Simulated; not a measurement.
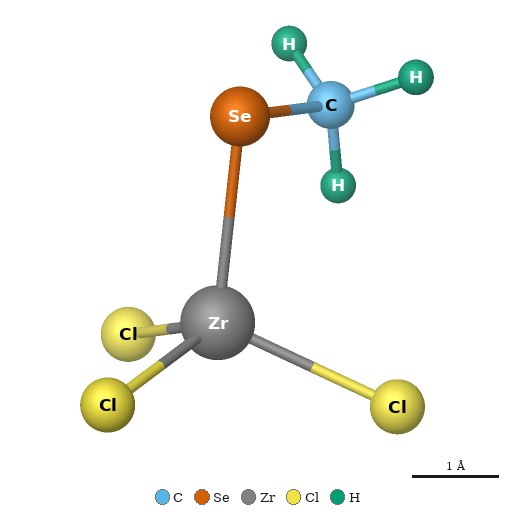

Starting geometry of the run.

Input file:

```yaml
crystal:
  periodic: [false, false, false]
  atoms:
    - {symbol: C, position_ang: [-0.080197, -1.246887, 1.001873]}
    - {symbol: Se, position_ang: [1.570171, -0.775022, 0.029473]}
    - {symbol: Zr, position_ang: [0.208765, 1.104834, -0.938129]}
    - {symbol: Cl, position_ang: [-1.609750, 0.205420, -2.091550]}
    - {symbol: Cl, position_ang: [1.617470, 2.269304, -2.361501]}
    - {symbol: Cl, position_ang: [-0.551952, 2.463920, 0.799976]}
    - {symbol: H, position_ang: [0.133169, -1.191905, 2.066470]}
    - {symbol: H, position_ang: [-0.921106, -0.577211, 0.789330]}
    - {symbol: H, position_ang: [-0.366578, -2.252464, 0.704069]}
basis:
  gaussian: {orbitals: def2-SVP}
hamiltonian: {xc: {name: PBE}, dispersion: d3bjatm}
md: {timestep: 0.5 fs, n_steps: 30, ensemble: nvt_langevin, temperature: 1000, initial_velocities: maxwell_boltzmann, friction: 0.01, seed: 299}
```

It was started with:

```sh
dft run in.yaml --threads 4 --pin off --events-out ev --progress --plain --max-ram 11315MiB
```

Result (its end):

```
mean field -105244.85535981 eV, -3867.6770969479 hartree, gradient 2.5e-5 eV, S^2 0.000000; 1 other end points of the search recorded, 0 dependent functions left out
the calculation of the forces begins
reference -105244.85544227 eV, -3867.6770999782 hartree; 53, 53 occupied and 93, 93 virtual orbitals, 1541 factors
md step    30: t =    15.00 fs  T =   598.9 K  F+E_penalty+E_count = -105245.20979083 eV  E_kin = 0.696775 eV  (30 SCF iters, 3 dispersion substeps)
Total energy: -105245.20987329 eV, -3867.6901250781 hartree
Atom 0 at    -0.050702    -1.288495     1.149155 Å, force     1.042328     0.188958     0.482886 eV/Å
Atom 1 at     1.549050    -0.771357     0.008864 Å, force    -0.025116    -0.417179     0.266815 eV/Å
Atom 2 at     0.175150     1.097151    -0.929982 Å, force     1.354454     1.304308    -0.060423 eV/Å
Atom 3 at    -1.504388     0.202424    -2.203326 Å, force    -0.845442    -0.395130    -0.464194 eV/Å
Atom 4 at     1.687417     2.362467    -2.306486 Å, force    -0.553096    -0.525158     0.475320 eV/Å
Atom 5 at    -0.495144     2.468693     0.864409 Å, force    -0.136029    -0.100294    -0.035512 eV/Å
Atom 6 at     0.320625    -1.142648     2.238444 Å, force    -1.050333    -0.076010    -1.461472 eV/Å
Atom 7 at    -0.955642    -0.749416     0.801280 Å, force    -0.020534     0.418320     0.598025 eV/Å
Atom 8 at    -0.284633    -2.329832     0.891136 Å, force     0.233769    -0.397815     0.198554 eV/Å
Dipole moment:    -0.192735    -0.414050     0.303859 e Å
```

The calculation finished and met its thresholds.

The calculation behind this (9 atoms in its input) needed 68 s of wall time on 4 threads of Arm Neoverse V2. The host was shared with other jobs. The program was a development build.
